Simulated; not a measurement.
# The network of 46SiO₂–26B₂O₃–14Al₂O₃–14K₂O (mol %) glass

A 46SiO₂–26B₂O₃–14Al₂O₃–14K₂O (mol %) glass at 2.41 g/cm³. 133 atoms were held at 3000 K as a melt, then quenched to 300 K at 50 K/ps, with Guillot and Sator's pair potential (2007) with the boron terms of Wang and co-workers (2018); the structure is a snapshot at 300 K.

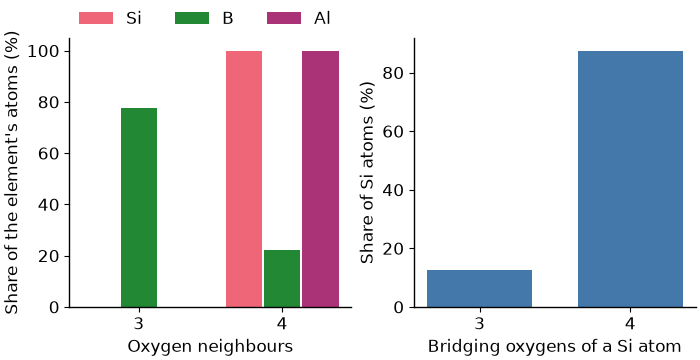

All 16 Si atoms have four oxygen neighbours. Of the 18 B atoms 14 have three oxygen neighbours and 4 have four. All 10 Al atoms have four oxygen neighbours. Bonds to K aren't counted here. An oxygen bridges where it is bound to two or more Si, B or Al atoms: 76 of the 79 oxygens do, 3 hang on one such atom. On average a Si atom has 3.88 bridging oxygens. Of the 89 pairs of neighbouring units (each a Si or B or Al atom with its oxygens), 88 share a corner and 1 an edge.

Unless a measurement is named, the values are calculated.

Cost of the run (SCF, PBE, K10Al10Si16B18O79, 133 atoms, k-mesh 1×1×1, cutoff 420 eV): 9.1 s of wall time on 4 threads of AMD EPYC 9R45 (Zen 5), shared host.
